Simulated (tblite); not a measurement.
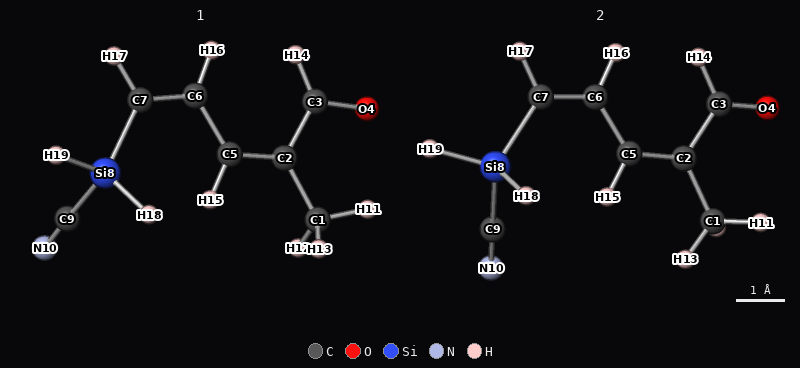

Two geometries of C₇H₉NOSi, drawn at one scale. One is the start of a relaxation, the other its converged end. The picture is a ball-and-stick view, seen at a tilt.

The calculation used GFN2-xTB geometry optimisation, gas phase (tblite 0.8.0). 

**Which one is relaxed?**

Structure 2 is the relaxed one. The atom that moves furthest after the best rigid fit is N10 (1.09 Å). By element the largest moves are N 1.09 Å, H 1.03 Å, C 0.61 Å, Si 0.32 Å, O 0.15 Å. Near-neighbour distances that change, for instance: Si8–C9 1.810 → 1.871 Å, C7–Si8 1.826 → 1.882 Å, C3–O4 1.261 → 1.207 Å, C3–H14 1.075 → 1.105 Å. Bond angles that change, for instance: C2–C3–H14 125.2° → 115.7°, C2–C3–O4 116.6° → 124.3°, C5–C6–C7 116.5° → 123.8°. Groups turn about C1–C2 by about 40°, C7–Si8 by about 35°. Over 170 geometry steps the energy falls by 13.6 kcal/mol.

Timing: the GFN2-xTB geometry optimisation behind this (19 atoms in its input) needed 1.5 s on one thread of Arm Neoverse V1, with a peak memory of 0.18 GiB. The host was shared with other jobs.
